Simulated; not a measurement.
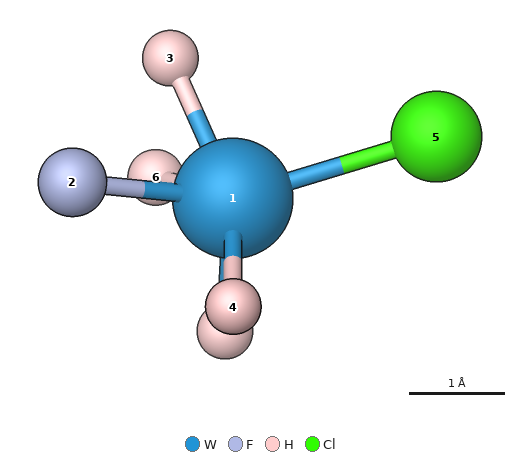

**Figure 1.** The input geometry (ball-and-stick view, seen at an oblique angle; atoms are numbered from 1 in the order of the input). Sticks mark near contacts. Bond lengths as drawn: Cl–W 2.24 Å, F–W 1.88 Å and H–W 1.69 to 1.76 Å.

Run report: WH$_{4}$ClF, molecular dynamics (part 1 of 5)

System: WH$_{4}$ClF.
Method: RKS PBE/def2-SVP.

It belongs to a series of runs on one base structure; here: dynamics from the highest image of the converged band. Figures and captions count atoms from 1; the log counts them from 0 in places.

### The input
```yaml
crystal:
  periodic: [false, false, false]
  atoms:
    - { symbol: W, position_ang: [-0.129112, 0.115201, 0.174978] }
    - { symbol: F, position_ang: [1.314473, 0.513932, 1.313279] }
    - { symbol: H, position_ang: [0.173008, -1.350688, 1.048334] }
    - { symbol: H, position_ang: [-0.005257, 1.867837, 0.184296] }
    - { symbol: Cl, position_ang: [-2.340287, -0.182424, -0.035139] }
    - { symbol: H, position_ang: [0.788138, -1.227929, -0.345997] }
    - { symbol: H, position_ang: [0.468636, 0.264072, -1.400248] }
basis:
  gaussian: { orbitals: def2-SVP }
hamiltonian:
  xc: pbe
md:
  timestep: 0.5
  n_steps: 200
  ensemble: nve
  temperature: 300.0
  initial_velocities: maxwell_boltzmann
  seed: 5175
```

Hardware: 1 thread of Arm Neoverse V2, 24 GiB of memory available, shared host.

Launched with:
```bash
dft run input.yaml --threads 1 --pin off --max-ram 2048MiB --backend cpu --events-out ev --progress --plain --runs-dir out
```

### Output
```
Engine: dft, aarch64-unknown-linux-gnu
Functional definition: PBE
  parameter kappa = 0.804
  parameter beta = 0.06672455060314922
  exchange = pbe_x(kappa = kappa, mu = beta*pi^2/3)
  correlation = pbe_c(beta = beta)
882 factors; their error is unknown
mean field evaluation 1: about -17114.8706 eV, gradient 3.5e1 eV
mean field evaluation 2: about -17031.9709 eV, gradient 2.2e2 eV
mean field evaluation 4: about -17116.7911 eV, gradient 1.9e1 eV
mean field evaluation 8: about -17117.6914 eV, gradient 1.3e-1 eV
mean field evaluation 16: about -17117.6399 eV, gradient 1.0e-3 eV
mean field -17117.63987900 eV, -629.0616628002 hartree, gradient 5.6e-5 eV, S^2 0.000000; 0 other end points of the search recorded, 0 dependent functions left out
the calculation of the forces begins
reference -17117.63993989 eV, -629.0616650379 hartree; 22, 22 occupied and 62, 62 virtual orbitals, 882 factors
md step     0: t =     0.00 fs  T =   300.0 K  F+E_penalty+E_count = -17117.63987900 eV  E_kin = 0.193890 eV  conserved = -17117.44598900 eV  (29 SCF iters)
these checks for a lower state are left out or cut short: starts, cluster_reference, orbital_swaps, neighbouring_geometries, increment
882 factors; their error is unknown
mean field -17117.63626948 eV, -629.0615301528 hartree, gradient 1.8e-5 eV, S^2 0.000000; 0 other end points of the search recorded, 0 dependent functions left out
the calculation of the forces begins
reference -17117.63633041 eV, -629.0615323918 hartree; 22, 22 occupied and 62, 62 virtual orbitals, 882 factors
md step     1: t =     0.50 fs  T =   294.4 K  F+E_penalty+E_count = -17117.63626948 eV  E_kin = 0.190290 eV  conserved = -17117.44597983 eV  (32 SCF iters)
[... from here on the SCF iterations and repeated set-up lines of each step are left out, up to the last step ...]
md step     2: t =     1.00 fs  T =   278.1 K  F+E_penalty+E_count = -17117.62565841 eV  E_kin = 0.179747 eV  conserved = -17117.44591107 eV  (31 SCF iters)
md step     3: t =     1.50 fs  T =   252.9 K  F+E_penalty+E_count = -17117.60921215 eV  E_kin = 0.163424 eV  conserved = -17117.44578793 eV  (31 SCF iters)
md step     4: t =     2.00 fs  T =   221.8 K  F+E_penalty+E_count = -17117.58894340 eV  E_kin = 0.143318 eV  conserved = -17117.44562555 eV  (31 SCF iters)
md step     5: t =     2.50 fs  T =   188.8 K  F+E_penalty+E_count = -17117.56746778 eV  E_kin = 0.122020 eV  conserved = -17117.44544755 eV  (32 SCF iters)
md step     6: t =     3.00 fs  T =   158.4 K  F+E_penalty+E_count = -17117.54762713 eV  E_kin = 0.102344 eV  conserved = -17117.44528301 eV  (32 SCF iters)
md step     7: t =     3.50 fs  T =   134.4 K  F+E_penalty+E_count = -17117.53203319 eV  E_kin = 0.086872 eV  conserved = -17117.44516097 eV  (33 SCF iters)
md step     8: t =     4.00 fs  T =   119.9 K  F+E_penalty+E_count = -17117.52261874 eV  E_kin = 0.077515 eV  conserved = -17117.44510327 eV  (33 SCF iters)
md step     9: t =     4.50 fs  T =   116.3 K  F+E_penalty+E_count = -17117.52029823 eV  E_kin = 0.075179 eV  conserved = -17117.44511953 eV  (33 SCF iters)
md step    10: t =     5.00 fs  T =   123.2 K  F+E_penalty+E_count = -17117.52481872 eV  E_kin = 0.079614 eV  conserved = -17117.44520468 eV  (33 SCF iters)
md step    11: t =     5.50 fs  T =   138.5 K  F+E_penalty+E_count = -17117.53483736 eV  E_kin = 0.089497 eV  conserved = -17117.44534055 eV  (33 SCF iters)
md step    12: t =     6.00 fs  T =   158.9 K  F+E_penalty+E_count = -17117.54820169 eV  E_kin = 0.102701 eV  conserved = -17117.44550077 eV  (34 SCF iters)
md step    13: t =     6.50 fs  T =   180.6 K  F+E_penalty+E_count = -17117.56235880 eV  E_kin = 0.116702 eV  conserved = -17117.44565725 eV  (33 SCF iters)
md step    14: t =     7.00 fs  T =   199.6 K  F+E_penalty+E_count = -17117.57479582 eV  E_kin = 0.129010 eV  conserved = -17117.44578562 eV  (32 SCF iters)
md step    15: t =     7.50 fs  T =   212.8 K  F+E_penalty+E_count = -17117.58342395 eV  E_kin = 0.137554 eV  conserved = -17117.44586963 eV  (33 SCF iters)
md step    16: t =     8.00 fs  T =   218.1 K  F+E_penalty+E_count = -17117.58684463 eV  E_kin = 0.140943 eV  conserved = -17117.44590162 eV  (32 SCF iters)
md step    17: t =     8.50 fs  T =   214.4 K  F+E_penalty+E_count = -17117.58447959 eV  E_kin = 0.138598 eV  conserved = -17117.44588177 eV  (32 SCF iters)
md step    18: t =     9.00 fs  T =   202.3 K  F+E_penalty+E_count = -17117.57657485 eV  E_kin = 0.130758 eV  conserved = -17117.44581705 eV  (31 SCF iters)
md step    19: t =     9.50 fs  T =   183.2 K  F+E_penalty+E_count = -17117.56410372 eV  E_kin = 0.118386 eV  conserved = -17117.44571760 eV  (32 SCF iters)
md step    20: t =    10.00 fs  T =   159.4 K  F+E_penalty+E_count = -17117.54860528 eV  E_kin = 0.103009 eV  conserved = -17117.44559618 eV  (33 SCF iters)
md step    21: t =    10.50 fs  T =   133.9 K  F+E_penalty+E_count = -17117.53198145 eV  E_kin = 0.086515 eV  conserved = -17117.44546692 eV  (33 SCF iters)
md step    22: t =    11.00 fs  T =   109.7 K  F+E_penalty+E_count = -17117.51627289 eV  E_kin = 0.070929 eV  conserved = -17117.44534365 eV  (33 SCF iters)
md step    23: t =    11.50 fs  T =    90.0 K  F+E_penalty+E_count = -17117.50343142 eV  E_kin = 0.058191 eV  conserved = -17117.44524009 eV  (33 SCF iters)
md step    24: t =    12.00 fs  T =    77.3 K  F+E_penalty+E_count = -17117.49510054 eV  E_kin = 0.049933 eV  conserved = -17117.44516796 eV  (33 SCF iters)
md step    25: t =    12.50 fs  T =    73.2 K  F+E_penalty+E_count = -17117.49242550 eV  E_kin = 0.047289 eV  conserved = -17117.44513608 eV  (33 SCF iters)
md step    26: t =    13.00 fs  T =    78.5 K  F+E_penalty+E_count = -17117.49591210 eV  E_kin = 0.050763 eV  conserved = -17117.44514895 eV  (33 SCF iters)
md step    27: t =    13.50 fs  T =    93.1 K  F+E_penalty+E_count = -17117.50535468 eV  E_kin = 0.060149 eV  conserved = -17117.44520611 eV  (33 SCF iters)
md step    28: t =    14.00 fs  T =   115.3 K  F+E_penalty+E_count = -17117.51984506 eV  E_kin = 0.074543 eV  conserved = -17117.44530187 eV  (32 SCF iters)
md step    29: t =    14.50 fs  T =   143.0 K  F+E_penalty+E_count = -17117.53786430 eV  E_kin = 0.092438 eV  conserved = -17117.44542606 eV  (32 SCF iters)
md step    30: t =    15.00 fs  T =   173.1 K  F+E_penalty+E_count = -17117.55744652 eV  E_kin = 0.111881 eV  conserved = -17117.44556515 eV  (31 SCF iters)
md step    31: t =    15.50 fs  T =   202.2 K  F+E_penalty+E_count = -17117.57639653 eV  E_kin = 0.130693 eV  conserved = -17117.44570376 eV  (31 SCF iters)
md step    32: t =    16.00 fs  T =   227.0 K  F+E_penalty+E_count = -17117.59253871 eV  E_kin = 0.146713 eV  conserved = -17117.44582571 eV  (32 SCF iters)
md step    33: t =    16.50 fs  T =   244.6 K  F+E_penalty+E_count = -17117.60397561 eV  E_kin = 0.158060 eV  conserved = -17117.44591548 eV  (32 SCF iters)
md step    34: t =    17.00 fs  T =   252.8 K  F+E_penalty+E_count = -17117.60933381 eV  E_kin = 0.163374 eV  conserved = -17117.44595976 eV  (31 SCF iters)
md step    35: t =    17.50 fs  T =   250.7 K  F+E_penalty+E_count = -17117.60797218 eV  E_kin = 0.162023 eV  conserved = -17117.44594958 eV  (32 SCF iters)
md step    36: t =    18.00 fs  T =   238.6 K  F+E_penalty+E_count = -17117.60012078 eV  E_kin = 0.154239 eV  conserved = -17117.44588171 eV  (32 SCF iters)
md step    37: t =    18.50 fs  T =   218.4 K  F+E_penalty+E_count = -17117.58691905 eV  E_kin = 0.141157 eV  conserved = -17117.44576174 eV  (33 SCF iters)
md step    38: t =    19.00 fs  T =   193.0 K  F+E_penalty+E_count = -17117.57031859 eV  E_kin = 0.124714 eV  conserved = -17117.44560467 eV  (31 SCF iters)
md step    39: t =    19.50 fs  T =   166.2 K  F+E_penalty+E_count = -17117.55283891 eV  E_kin = 0.107405 eV  conserved = -17117.44543436 eV  (33 SCF iters)
md step    40: t =    20.00 fs  T =   142.2 K  F+E_penalty+E_count = -17117.53719151 eV  E_kin = 0.091912 eV  conserved = -17117.44527947 eV  (33 SCF iters)
md step    41: t =    20.50 fs  T =   124.8 K  F+E_penalty+E_count = -17117.52583041 eV  E_kin = 0.080663 eV  conserved = -17117.44516783 eV  (33 SCF iters)
md step    42: t =    21.00 fs  T =   116.7 K  F+E_penalty+E_count = -17117.52051836 eV  E_kin = 0.075398 eV  conserved = -17117.44512030 eV  (33 SCF iters)
md step    43: t =    21.50 fs  T =   118.9 K  F+E_penalty+E_count = -17117.52200671 eV  E_kin = 0.076862 eV  conserved = -17117.44514501 eV  (33 SCF iters)
md step    44: t =    22.00 fs  T =   131.0 K  F+E_penalty+E_count = -17117.52990864 eV  E_kin = 0.084673 eV  conserved = -17117.44523580 eV  (32 SCF iters)
md step    45: t =    22.50 fs  T =   150.7 K  F+E_penalty+E_count = -17117.54279369 eV  E_kin = 0.097420 eV  conserved = -17117.44537404 eV  (33 SCF iters)
md step    46: t =    23.00 fs  T =   174.8 K  F+E_penalty+E_count = -17117.55847536 eV  E_kin = 0.112942 eV  conserved = -17117.44553367 eV  (32 SCF iters)
md step    47: t =    23.50 fs  T =   199.2 K  F+E_penalty+E_count = -17117.57441712 eV  E_kin = 0.128730 eV  conserved = -17117.44568691 eV  (31 SCF iters)
md step    48: t =    24.00 fs  T =   220.3 K  F+E_penalty+E_count = -17117.58816503 eV  E_kin = 0.142355 eV  conserved = -17117.44581031 eV  (33 SCF iters)
md step    49: t =    24.50 fs  T =   234.9 K  F+E_penalty+E_count = -17117.59772095 eV  E_kin = 0.151833 eV  conserved = -17117.44588746 eV  (33 SCF iters)
md step    50: t =    25.00 fs  T =   241.2 K  F+E_penalty+E_count = -17117.60180413 eV  E_kin = 0.155893 eV  conserved = -17117.44591124 eV  (32 SCF iters)
md step    51: t =    25.50 fs  T =   238.4 K  F+E_penalty+E_count = -17117.59997553 eV  E_kin = 0.154093 eV  conserved = -17117.44588232 eV  (31 SCF iters)
md step    52: t =    26.00 fs  T =   227.2 K  F+E_penalty+E_count = -17117.59263395 eV  E_kin = 0.146826 eV  conserved = -17117.44580799 eV  (31 SCF iters)
md step    53: t =    26.50 fs  T =   209.2 K  F+E_penalty+E_count = -17117.58090454 eV  E_kin = 0.135204 eV  conserved = -17117.44570053 eV  (33 SCF iters)
md step    54: t =    27.00 fs  T =   187.0 K  F+E_penalty+E_count = -17117.56644809 eV  E_kin = 0.120873 eV  conserved = -17117.44557505 eV  (33 SCF iters)
md step    55: t =    27.50 fs  T =   163.7 K  F+E_penalty+E_count = -17117.55122157 eV  E_kin = 0.105774 eV  conserved = -17117.44544795 eV  (32 SCF iters)
md step    56: t =    28.00 fs  T =   142.2 K  F+E_penalty+E_count = -17117.53721761 eV  E_kin = 0.091882 eV  conserved = -17117.44533516 eV  (33 SCF iters)
md step    57: t =    28.50 fs  T =   125.3 K  F+E_penalty+E_count = -17117.52621181 eV  E_kin = 0.080962 eV  conserved = -17117.44525006 eV  (33 SCF iters)
md step    58: t =    29.00 fs  T =   115.0 K  F+E_penalty+E_count = -17117.51954665 eV  E_kin = 0.074344 eV  conserved = -17117.44520242 eV  (32 SCF iters)
md step    59: t =    29.50 fs  T =   112.6 K  F+E_penalty+E_count = -17117.51797602 eV  E_kin = 0.072779 eV  conserved = -17117.44519687 eV  (33 SCF iters)
md step    60: t =    30.00 fs  T =   118.1 K  F+E_penalty+E_count = -17117.52158972 eV  E_kin = 0.076357 eV  conserved = -17117.44523273 eV  (33 SCF iters)
md step    61: t =    30.50 fs  T =   130.8 K  F+E_penalty+E_count = -17117.52982321 eV  E_kin = 0.084519 eV  conserved = -17117.44530425 eV  (33 SCF iters)
md step    62: t =    31.00 fs  T =   148.8 K  F+E_penalty+E_count = -17117.54154678 eV  E_kin = 0.096145 eV  conserved = -17117.44540197 eV  (33 SCF iters)
md step    63: t =    31.50 fs  T =   169.7 K  F+E_penalty+E_count = -17117.55521628 eV  E_kin = 0.109702 eV  conserved = -17117.44551393 eV  (32 SCF iters)
md step    64: t =    32.00 fs  T =   191.0 K  F+E_penalty+E_count = -17117.56906422 eV  E_kin = 0.123437 eV  conserved = -17117.44562722 eV  (31 SCF iters)
md step    65: t =    32.50 fs  T =   209.8 K  F+E_penalty+E_count = -17117.58130865 eV  E_kin = 0.135580 eV  conserved = -17117.44572871 eV  (32 SCF iters)
md step    66: t =    33.00 fs  T =   223.7 K  F+E_penalty+E_count = -17117.59036287 eV  E_kin = 0.144556 eV  conserved = -17117.44580661 eV  (32 SCF iters)
md step    67: t =    33.50 fs  T =   230.8 K  F+E_penalty+E_count = -17117.59502689 eV  E_kin = 0.149176 eV  conserved = -17117.44585097 eV  (32 SCF iters)
md step    68: t =    34.00 fs  T =   230.2 K  F+E_penalty+E_count = -17117.59464490 eV  E_kin = 0.148790 eV  conserved = -17117.44585495 eV  (32 SCF iters)
md step    69: t =    34.50 fs  T =   221.9 K  F+E_penalty+E_count = -17117.58920794 eV  E_kin = 0.143391 eV  conserved = -17117.44581661 eV  (33 SCF iters)
md step    70: t =    35.00 fs  T =   206.8 K  F+E_penalty+E_count = -17117.57937895 eV  E_kin = 0.133639 eV  conserved = -17117.44573996 eV  (32 SCF iters)
md step    71: t =    35.50 fs  T =   186.9 K  F+E_penalty+E_count = -17117.56642421 eV  E_kin = 0.120789 eV  conserved = -17117.44563530 eV  (32 SCF iters)
md step    72: t =    36.00 fs  T =   164.8 K  F+E_penalty+E_count = -17117.55204825 eV  E_kin = 0.106531 eV  conserved = -17117.44551775 eV  (32 SCF iters)
md step    73: t =    36.50 fs  T =   143.5 K  F+E_penalty+E_count = -17117.53815186 eV  E_kin = 0.092747 eV  conserved = -17117.44540502 eV  (33 SCF iters)
md step    74: t =    37.00 fs  T =   125.7 K  F+E_penalty+E_count = -17117.52655100 eV  E_kin = 0.081237 eV  conserved = -17117.44531399 eV  (33 SCF iters)
md step    75: t =    37.50 fs  T =   113.6 K  F+E_penalty+E_count = -17117.51870835 eV  E_kin = 0.073450 eV  conserved = -17117.44525826 eV  (33 SCF iters)
md step    76: t =    38.00 fs  T =   108.7 K  F+E_penalty+E_count = -17117.51552253 eV  E_kin = 0.070278 eV  conserved = -17117.44524503 eV  (32 SCF iters)
md step    77: t =    38.50 fs  T =   111.3 K  F+E_penalty+E_count = -17117.51721093 eV  E_kin = 0.071936 eV  conserved = -17117.44527510 eV  (33 SCF iters)
md step    78: t =    39.00 fs  T =   120.6 K  F+E_penalty+E_count = -17117.52329658 eV  E_kin = 0.077954 eV  conserved = -17117.44534298 eV  (29 SCF iters)
md step    79: t =    39.50 fs  T =   135.0 K  F+E_penalty+E_count = -17117.53269588 eV  E_kin = 0.087258 eV  conserved = -17117.44543789 eV  (33 SCF iters)
md step    80: t =    40.00 fs  T =   152.2 K  F+E_penalty+E_count = -17117.54389017 eV  E_kin = 0.098345 eV  conserved = -17117.44554525 eV  (34 SCF iters)
md step    81: t =    40.50 fs  T =   169.4 K  F+E_penalty+E_count = -17117.55515581 eV  E_kin = 0.109507 eV  conserved = -17117.44564906 eV  (32 SCF iters)
md step    82: t =    41.00 fs  T =   184.3 K  F+E_penalty+E_count = -17117.56481932 eV  E_kin = 0.119085 eV  conserved = -17117.44573391 eV  (33 SCF iters)
md step    83: t =    41.50 fs  T =   194.5 K  F+E_penalty+E_count = -17117.57150156 eV  E_kin = 0.125714 eV  conserved = -17117.44578792 eV  (32 SCF iters)
md step    84: t =    42.00 fs  T =   198.8 K  F+E_penalty+E_count = -17117.57431182 eV  E_kin = 0.128509 eV  conserved = -17117.44580307 eV  (31 SCF iters)
md step    85: t =    42.50 fs  T =   196.8 K  F+E_penalty+E_count = -17117.57296770 eV  E_kin = 0.127189 eV  conserved = -17117.44577822 eV  (31 SCF iters)
md step    86: t =    43.00 fs  T =   188.9 K  F+E_penalty+E_count = -17117.56781749 eV  E_kin = 0.122099 eV  conserved = -17117.44571811 eV  (31 SCF iters)
md step    87: t =    43.50 fs  T =   176.6 K  F+E_penalty+E_count = -17117.55976796 eV  E_kin = 0.114135 eV  conserved = -17117.44563264 eV  (31 SCF iters)
md step    88: t =    44.00 fs  T =   161.8 K  F+E_penalty+E_count = -17117.55012974 eV  E_kin = 0.104594 eV  conserved = -17117.44553535 eV  (31 SCF iters)
md step    89: t =    44.50 fs  T =   146.9 K  F+E_penalty+E_count = -17117.54040575 eV  E_kin = 0.094965 eV  conserved = -17117.44544093 eV  (32 SCF iters)
md step    90: t =    45.00 fs  T =   134.1 K  F+E_penalty+E_count = -17117.53205820 eV  E_kin = 0.086695 eV  conserved = -17117.44536330 eV  (33 SCF iters)
md step    91: t =    45.50 fs  T =   125.3 K  F+E_penalty+E_count = -17117.52629016 eV  E_kin = 0.080977 eV  conserved = -17117.44531344 eV  (32 SCF iters)
md step    92: t =    46.00 fs  T =   121.6 K  F+E_penalty+E_count = -17117.52387595 eV  E_kin = 0.078579 eV  conserved = -17117.44529725 eV  (33 SCF iters)
md step    93: t =    46.50 fs  T =   123.4 K  F+E_penalty+E_count = -17117.52506623 eV  E_kin = 0.079751 eV  conserved = -17117.44531529 eV  (33 SCF iters)
md step    94: t =    47.00 fs  T =   130.3 K  F+E_penalty+E_count = -17117.52957706 eV  E_kin = 0.084214 eV  conserved = -17117.44536313 eV  (32 SCF iters)
md step    95: t =    47.50 fs  T =   141.2 K  F+E_penalty+E_count = -17117.53665853 eV  E_kin = 0.091226 eV  conserved = -17117.44543244 eV  (32 SCF iters)
md step    96: t =    48.00 fs  T =   154.3 K  F+E_penalty+E_count = -17117.54522618 eV  E_kin = 0.099714 eV  conserved = -17117.44551245 eV  (32 SCF iters)
md step    97: t =    48.50 fs  T =   167.8 K  F+E_penalty+E_count = -17117.55403136 eV  E_kin = 0.108440 eV  conserved = -17117.44559137 eV  (31 SCF iters)
md step    98: t =    49.00 fs  T =   179.8 K  F+E_penalty+E_count = -17117.56184631 eV  E_kin = 0.116188 eV  conserved = -17117.44565842 eV  (32 SCF iters)
md step    99: t =    49.50 fs  T =   188.7 K  F+E_penalty+E_count = -17117.56763794 eV  E_kin = 0.121934 eV  conserved = -17117.44570441 eV  (32 SCF iters)
md step   100: t =    50.00 fs  T =   193.4 K  F+E_penalty+E_count = -17117.57071109 eV  E_kin = 0.124988 eV  conserved = -17117.44572356 eV  (32 SCF iters)
md step   101: t =    50.50 fs  T =   193.5 K  F+E_penalty+E_count = -17117.57079914 eV  E_kin = 0.125085 eV  conserved = -17117.44571443 eV  (32 SCF iters)
md step   102: t =    51.00 fs  T =   189.4 K  F+E_penalty+E_count = -17117.56808531 eV  E_kin = 0.122405 eV  conserved = -17117.44568040 eV  (31 SCF iters)
md step   103: t =    51.50 fs  T =   181.8 K  F+E_penalty+E_count = -17117.56314630 eV  E_kin = 0.117517 eV  conserved = -17117.44562951 eV  (31 SCF iters)
md step   104: t =    52.00 fs  T =   172.1 K  F+E_penalty+E_count = -17117.55682427 eV  E_kin = 0.111251 eV  conserved = -17117.44557298 eV  (32 SCF iters)
md step   105: t =    52.50 fs  T =   161.7 K  F+E_penalty+E_count = -17117.55005359 eV  E_kin = 0.104532 eV  conserved = -17117.44552166 eV  (33 SCF iters)
md step   106: t =    53.00 fs  T =   151.9 K  F+E_penalty+E_count = -17117.54368805 eV  E_kin = 0.098204 eV  conserved = -17117.44548368 eV  (32 SCF iters)
md step   107: t =    53.50 fs  T =   143.8 K  F+E_penalty+E_count = -17117.53837305 eV  E_kin = 0.092911 eV  conserved = -17117.44546194 eV  (33 SCF iters)
md step   108: t =    54.00 fs  T =   137.8 K  F+E_penalty+E_count = -17117.53449492 eV  E_kin = 0.089040 eV  conserved = -17117.44545443 eV  (32 SCF iters)
md step   109: t =    54.50 fs  T =   134.2 K  F+E_penalty+E_count = -17117.53220563 eV  E_kin = 0.086749 eV  conserved = -17117.44545631 eV  (33 SCF iters)
md step   110: t =    55.00 fs  T =   133.1 K  F+E_penalty+E_count = -17117.53149183 eV  E_kin = 0.086029 eV  conserved = -17117.44546296 eV  (32 SCF iters)
md step   111: t =    55.50 fs  T =   134.3 K  F+E_penalty+E_count = -17117.53224294 eV  E_kin = 0.086771 eV  conserved = -17117.44547226 eV  (33 SCF iters)
```

The PBE/def2-SVP dynamics run behind this (7 atoms in its input) took 9 min (wall time) on one thread of Arm Neoverse V2. The machine was shared, and the program was a development build.
